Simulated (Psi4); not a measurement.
**Run report: SiF₃, geometry relaxation (part 1 of 3)**

The run: geometry relaxation of SiF₃, multiplicity 2. Method and program: HF/def2-SVP, UHF (Psi4 1.11).

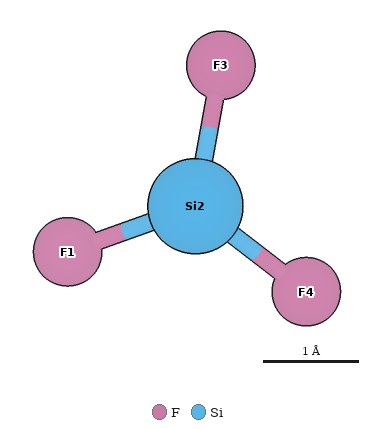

*The structure as given in the input (ball-and-stick view, seen on its broad side; atoms are numbered from 1 in the order of the input).*

Bond lengths as drawn: F–Si 1.57 Å.

**Key numbers**

- outcome: converged
- total energy: −587.049175 hartree
- basis functions: 60
- ⟨S²⟩: 0.752
- dipole moment: 1.88 D
- hardware: 1 thread of Intel Xeon @ 2.50GHz (Skylake/Cascade Lake), 160 GiB of memory available, shared host
- wall time: 6 s
- peak memory: 0.23 GiB

**Input (calc.py)**
```python
import psi4

psi4.set_memory('1600 MB')
psi4.set_num_threads(1)
psi4.core.set_output_file('psi4.out', False)

geom = psi4.geometry("""
0 2
F     -0.447100    -0.082200     1.491300
Si     0.040700     0.001700    -0.001800
F     -0.597100     1.281400    -0.657200
F     -0.495900    -1.263300    -0.767200
symmetry c1
""")

psi4.set_options(dict(basis='def2-SVP', reference='uhf', geom_maxiter=50))

e_tot, wfn = psi4.optimize("scf", molecule=geom, return_wfn=True)
print(f'scf energy: {e_tot:.10f} Eh')
geom.save_xyz_file('final.xyz', False)
```

Run as:
```bash
python calc.py
```

**Log**
```
gradient() will perform analytic gradient computation.

   => Loading Basis Set <=

    Name: DEF2-SVP
    Role: ORBITAL
    Keyword: BASIS

         ---------------------------------------------------------
                                   SCF
                              UHF Reference
                        1 Threads,   1525 MiB Core
         ---------------------------------------------------------

  ==> Geometry <==

    Molecular point group: c1
    Full point group: C1

    Geometry (in Angstrom), charge = 0, multiplicity = 2:

       Center              X                  Y                   Z               Mass
    ------------   -----------------  -----------------  -----------------  -----------------
         F           -0.116158810133    -0.068427992817     1.476934882669    18.998403162730
         SI           0.371641189867     0.015472007183    -0.016165117331    27.976926534650
         F           -0.266158810133     1.295172007183    -0.671565117331    18.998403162730
         F           -0.164958810133    -1.249527992817    -0.781565117331    18.998403162730

  Running in c1 symmetry.

  Rotational constants: A =      0.24972  B =      0.24971  C =      0.13655 [cm^-1]
  Rotational constants: A =   7486.48561  B =   7486.03722  C =   4093.74178 [MHz]
  Nuclear repulsion =  177.614766280023048

  Charge       = 0
  Multiplicity = 2
  Electrons    = 41
  Nalpha       = 21
  Nbeta        = 20

  ==> Algorithm <==

  SCF Algorithm Type is DF.
  DIIS enabled.
  MOM disabled.
  Fractional occupation disabled.
  Guess Type is SAD.
  Energy threshold   = 1.00e-08
  Density threshold  = 1.00e-08
  Integral threshold = 1.00e-12

  ==> Primary Basis <==

  Basis Set: DEF2-SVP
    Blend: DEF2-SVP
    Number of shells: 26
    Number of basis functions: 60
    Number of Cartesian functions: 64
    Spherical Harmonics?: true
    Max angular momentum: 2

   => Loading Basis Set <=

    Name: (DEF2-SVP AUX)
    Role: JKFIT
    Keyword: DF_BASIS_SCF

  ==> Integral Setup <==

  DFHelper Memory: AOs need 0.011 GiB; user supplied 1.118 GiB.
  SCF_SUBTYPE=INCORE selected. In-core MEM_DF algorithm will be used.
  Using in-core AOs.

  ==> MemDFJK: Density-Fitted J/K Matrices <==

    J tasked:                   Yes
    K tasked:                   Yes
    wK tasked:                   No
    Memory [MiB]:              1144
    Algorithm:                 Core
    Schwarz Cutoff:           1E-12
    Mask sparsity (%):       0.8889
    Fitting Condition:        1E-10

   => Auxiliary Basis Set <=

  Basis Set: (DEF2-SVP AUX)
    Blend: DEF2-UNIVERSAL-JKFIT
    Number of shells: 113
    Number of basis functions: 359
    Number of Cartesian functions: 434
    Spherical Harmonics?: true
    Max angular momentum: 4

  Minimum eigenvalue in the overlap matrix is 4.0282464507E-02.
  Reciprocal condition number of the overlap matrix is 1.2281369491E-02.
    Using symmetric orthogonalization.

  ==> Pre-Iterations <==

  SCF Guess: Superposition of Atomic Densities via on-the-fly atomic UHF (no occupation information).

   -------------------------
    Irrep   Nso     Nmo
   -------------------------
     A         60      60
   -------------------------
    Total      60      60
   -------------------------

  ==> Iterations <==

                           Total Energy        Delta E     RMS |[F,P]|

   @DF-UHF iter SAD:  -586.13053721322649   -5.86131e+02   0.00000e+00
   @DF-UHF iter   1:  -586.96354777093438   -8.33011e-01   7.77266e-03 DIIS/ADIIS
   @DF-UHF iter   2:  -587.02269094464043   -5.91432e-02   4.73923e-03 DIIS/ADIIS
   @DF-UHF iter   3:  -587.04783179007256   -2.51408e-02   4.42878e-04 DIIS/ADIIS
   @DF-UHF iter   4:  -587.04841699239932   -5.85202e-04   8.85273e-05 DIIS
   @DF-UHF iter   5:  -587.04845165229892   -3.46599e-05   2.49499e-05 DIIS
   @DF-UHF iter   6:  -587.04845483759959   -3.18530e-06   5.36861e-06 DIIS
   @DF-UHF iter   7:  -587.04845498058285   -1.42983e-07   1.54323e-06 DIIS
   @DF-UHF iter   8:  -587.04845499170870   -1.11258e-08   3.27794e-07 DIIS
   @DF-UHF iter   9:  -587.04845499216879   -4.60091e-10   9.73069e-08 DIIS
   @DF-UHF iter  10:  -587.04845499219437   -2.55795e-11   4.22959e-08 DIIS
   @DF-UHF iter  11:  -587.04845499219846   -4.09273e-12   1.08240e-08 DIIS
   @DF-UHF iter  12:  -587.04845499219880   -3.41061e-13   3.63448e-09 DIIS
  Energy and wave function converged.

  ==> Post-Iterations <==

   @Spin Contamination Metric:   1.806917188E-03
   @S^2 Expected:                7.500000000E-01
   @S^2 Observed:                7.518069172E-01
   @S   Expected:                5.000000000E-01
   @S   Observed:                5.000000000E-01

    Orbital Energies [Eh]
    ---------------------

    Alpha Occupied:

       1A    -68.908368     2A    -26.316617     3A    -26.316562
       4A    -26.316539     5A     -6.268311     6A     -4.381687
       7A     -4.376474     8A     -4.376472     9A     -1.627941
      10A     -1.597583    11A     -1.597546    12A     -0.838534
      13A     -0.762546    14A     -0.762529    15A     -0.739497
      16A     -0.709636    17A     -0.709632    18A     -0.679252
      19A     -0.679234    20A     -0.661241    21A     -0.421119

    Alpha Virtual:

      22A      0.180707    23A      0.180715    24A      0.223916
      25A      0.325837    26A      0.562074    27A      0.569792
      28A      0.569804    29A      0.706929    30A      0.706934
      31A      0.740914    32A      1.045592    33A      1.045648
      34A      1.461611    35A      1.461625    36A      1.488802
      37A      1.492521    38A      1.492532    39A      1.533987
      40A      1.612048    41A      1.636339    42A      1.636349
      43A      1.875110    44A      1.875141    45A      2.125175
      46A      3.360534    47A      3.396511    48A      3.396521
      49A      3.407943    50A      3.407970    51A      3.408324
      52A      3.409299    53A      3.447814    54A      3.447822
      55A      3.582318    56A      3.686584    57A      3.686600
      58A      3.808017    59A      4.007738    60A      4.007792

    Beta Occupied:

       1A    -68.901100     2A    -26.312508     3A    -26.312457
       4A    -26.312434     5A     -6.255771     6A     -4.371726
       7A     -4.371725     8A     -4.362227     9A     -1.616039
      10A     -1.585661    11A     -1.585624    12A     -0.817941
      13A     -0.749062    14A     -0.749053    15A     -0.715072
      16A     -0.695429    17A     -0.695426    18A     -0.673353
      19A     -0.673332    20A     -0.659077

    Beta Virtual:

      21A      0.027716    22A      0.227518    23A      0.227524
      24A      0.234103    25A      0.388686    26A      0.576509
      27A      0.600470    28A      0.600483    29A      0.738517
      30A      0.738522    31A      0.811776    32A      1.057781
      33A      1.057834    34A      1.465614    35A      1.465628
      36A      1.492246    37A      1.504107    38A      1.504118
      39A      1.535768    40A      1.622844    41A      1.640340
      42A      1.640350    43A      1.882098    44A      1.882130
      45A      2.131171    46A      3.364404    47A      3.399264
      48A      3.399273    49A      3.410655    50A      3.410681
      51A      3.411919    52A      3.413016    53A      3.455485
      54A      3.455492    55A      3.587933    56A      3.693627
      57A      3.693643    58A      3.815364    59A      4.014665
      60A      4.014718

    Final Occupation by Irrep:
              A
    DOCC [    20 ]
    SOCC [     1 ]
    NA   [    21 ]
    NB   [    20 ]

  @DF-UHF Final Energy:  -587.04845499219880

   => Energetics <=

    Nuclear Repulsion Energy =            177.6147662800230478
    One-Electron Energy =               -1171.8641083205882296
    Two-Electron Energy =                 407.2008870483663259
    Total Energy =                       -587.0484549921987991

  UHF NO Occupations:
  HONO-2 :   19  A 1.9998653
  HONO-1 :   20  A 1.9994516
  HONO-0 :   21  A 1.0000000
  LUNO+0 :   22  A 0.0005484
  LUNO+1 :   23  A 0.0001347
  LUNO+2 :   24  A 0.0001346
  LUNO+3 :   25  A 0.0000323

Computation Completed

Properties will be evaluated at   0.000000,   0.000000,   0.000000 [a0]

Properties computed using the SCF density matrix

 Multipole Moments:

 ------------------------------------------------------------------------------------
     Multipole            Electronic (a.u.)      Nuclear  (a.u.)        Total (a.u.)
 ------------------------------------------------------------------------------------

 L = 1.  Multiply by 2.5417464519 to convert [e a0] to [Debye]
 Dipole X            :          0.1239995            0.5243778            0.6483773
 Dipole Y            :          0.0051664            0.0218307            0.0269971
 Dipole Z            :         -0.0055842           -0.0228086           -0.0283928
 Magnitude           :                                                    0.6495599

 ------------------------------------------------------------------------------------

	total time  =          1 seconds =       0.02 minutes

         ------------------------------------------------------------
                                   SCF GRAD
         ------------------------------------------------------------

  ==> Geometry <==

    Molecular point group: c1
    Full point group: C1

    Geometry (in Angstrom), charge = 0, multiplicity = 2:

       Center              X                  Y                   Z               Mass
    ------------   -----------------  -----------------  -----------------  -----------------
         F           -0.116158810133    -0.068427992817     1.476934882669    18.998403162730
         SI           0.371641189867     0.015472007183    -0.016165117331    27.976926534650
         F           -0.266158810133     1.295172007183    -0.671565117331    18.998403162730
         F           -0.164958810133    -1.249527992817    -0.781565117331    18.998403162730

  Nuclear repulsion =  177.614766280023048

  ==> Basis Set <==

  Basis Set: DEF2-SVP
    Blend: DEF2-SVP
    Number of shells: 26
    Number of basis functions: 60
    Number of Cartesian functions: 64
    Spherical Harmonics?: true
    Max angular momentum: 2

  ==> DFJKGrad: Density-Fitted SCF Gradients <==

    Gradient:                    1
    J tasked:                  Yes
    K tasked:                  Yes
    wK tasked:                  No
    Integrals threads:           1
    Memory [MiB]:             1144
    Schwarz Cutoff:          1E-12
    Fitting Condition:       1E-10

   => Auxiliary Basis Set <=

  Basis Set: (DEF2-SVP AUX)
    Blend: DEF2-UNIVERSAL-JKFIT
    Number of shells: 113
    Number of basis functions: 359
    Number of Cartesian functions: 434
    Spherical Harmonics?: true
    Max angular momentum: 4

  -Total Gradient:
     Atom            X                  Y                   Z
    ------   -----------------  -----------------  -----------------
       1        0.005768482277     0.000775646821    -0.012590382444
       2       -0.019042228672    -0.000784612200     0.000741121525
       3        0.007065085071    -0.010735462713     0.005463644928
       4        0.006208661325     0.010744428090     0.006385615992

	total time  =          1 seconds =       0.02 minutes

    			-----------------------------------------

    			 OPTKING 3.0: for geometry optimizations

    			        with contributions from

    			-----------------------------------------

	                            ===> Fragment 1 <==

	 Z (Atomic Numbers)          Masses                          Geom
	       9.000000            18.998403         -0.21950834 -0.12931017  2.79100243
	      14.000000            27.976927          0.70230007  0.02923786 -0.03054764
	       9.000000            18.998403         -0.50296726  2.44752038 -1.26907415
	       9.000000            18.998403         -0.31172697 -2.36126569 -1.47694402

	 - Coordinate -           - BOHR/RAD -       - ANG/DEG -
	 R(1,2)           =         2.972543           1.573002
	 R(2,3)           =         2.972324           1.572886
	 R(2,4)           =         2.972343           1.572896
	 B(1,2,3)         =         1.889323         108.250258
	 B(1,2,4)         =         1.889366         108.252723
	 B(3,2,4)         =         1.889392         108.254170
	 O(1,2,3,4)       =         1.006926          57.692628
	 O(3,2,1,4)       =        -1.006913         -57.691873
	 O(4,2,1,3)       =         1.006891          57.690588

	        --- Internal Coordinate Step in ANG or DEG, aJ/ANG or AJ/DEG ---
	-------------------------------------------------------------------------------
	           Coordinate      Previous         Force          Change          New
	           ----------      --------        ------          ------        ------
	               R(1,2)       1.57300        0.11354        0.01281       1.58581
	               R(2,3)       1.57289        0.11432        0.01289       1.58578
	               R(2,4)       1.57290        0.11424        0.01288       1.58578
	             B(1,2,3)     108.25026       -0.00005       -0.50403     107.74623
	             B(1,2,4)     108.25272       -0.00005       -0.50580     107.74692
	             B(3,2,4)     108.25417       -0.00005       -0.50575     107.74842
	           O(1,2,3,4)      57.69263        0.00012        1.17559      58.86821
	           O(3,2,1,4)     -57.69187       -0.00012       -1.17554     -58.86742
	           O(4,2,1,3)      57.69059        0.00012        1.17647      58.86705
	-------------------------------------------------------------------------------

	                                 ==> Convergence Check <==

	Measures of convergence in internal coordinates in au.

	Criteria marked as inactive (o), active & met (*), and active & unmet ( ).

	----------------------------------------------------------------------------------------------~
	   Step    Total Energy     Delta E     Max Force     RMS Force      Max Disp      RMS Disp   ~
	----------------------------------------------------------------------------------------------~
	  Convergence Criteria     1.00e-06 *    3.00e-04 *             o    1.20e-03 *             o~
	----------------------------------------------------------------------------------------------~
	     1    -587.04845499   -5.87e+02      1.39e-02      8.06e-03 o    2.44e-02      1.91e-02 o  ~
	----------------------------------------------------------------------------------------------

Next Geometry in Ang
	Fragment 1 (Ang)

	    F  -0.1200575205  -0.0689174364   1.4843663614
	   Si   0.3843408776   0.0160044511  -0.0166906667
	    F  -0.2708100092   1.3014703551  -0.6747551032
	    F  -0.1691085884  -1.2558693412  -0.7852810609

    Structure for next step:
    Molecular point group: c1
    Full point group: C1

    Geometry (in Angstrom), charge = 0, multiplicity = 2:

    F           -0.121399424409    -0.068973696696     1.484421893261
    SI           0.382998973655     0.015948190785    -0.016635134862
    F           -0.272151913161     1.301414094818    -0.674699571364
    F           -0.170450492322    -1.255925601492    -0.785225529090

gradient() will perform analytic gradient computation.

  ==> Geometry <==

    Molecular point group: c1
    Full point group: C1

    Geometry (in Angstrom), charge = 0, multiplicity = 2:

       Center              X                  Y                   Z               Mass
    ------------   -----------------  -----------------  -----------------  -----------------
         F           -0.121399424409    -0.068973696696     1.484421893261    18.998403162730
         SI           0.382998973655     0.015948190785    -0.016635134862    27.976926534650
         F           -0.272151913161     1.301414094818    -0.674699571364    18.998403162730
         F           -0.170450492322    -1.255925601492    -0.785225529090    18.998403162730

  Running in c1 symmetry.

  Rotational constants: A =      0.24617  B =      0.24617  C =      0.13521 [cm^-1]
  Rotational constants: A =   7380.06498  B =   7379.98343  C =   4053.48501 [MHz]
  Nuclear repulsion =  176.334621446028933

  Charge       = 0
  Multiplicity = 2
  Electrons    = 41
  Nalpha       = 21
  Nbeta        = 20

  ==> Algorithm <==

  SCF Algorithm Type is DF.
  DIIS enabled.
  MOM disabled.
  Fractional occupation disabled.
  Guess Type is READ.
  Energy threshold   = 1.00e-08
  Density threshold  = 1.00e-08
  Integral threshold = 1.00e-12

   => Loading Basis Set <=

    Name: DEF2-SVP
    Role: ORBITAL
    Keyword: BASIS

  Reading orbitals from file scr/psi4.default.2272624.180.npy, no projection.

  ==> MemDFJK: Density-Fitted J/K Matrices <==

    J tasked:                   Yes
    K tasked:                   Yes
    wK tasked:                   No
    Memory [MiB]:              1144
    Algorithm:                 Core
    Schwarz Cutoff:           1E-12
    Mask sparsity (%):       1.0000
    Fitting Condition:        1E-10

   => Auxiliary Basis Set <=

  Basis Set: (DEF2-SVP AUX)
    Blend: DEF2-UNIVERSAL-JKFIT
    Number of shells: 113
    Number of basis functions: 359
    Number of Cartesian functions: 434
    Spherical Harmonics?: true
    Max angular momentum: 4

  Minimum eigenvalue in the overlap matrix is 4.1731692750E-02.
  Reciprocal condition number of the overlap matrix is 1.2782774355E-02.
    Using symmetric orthogonalization.

  ==> Pre-Iterations <==

  SCF Guess: Orbitals guess was supplied from a previous computation.
```
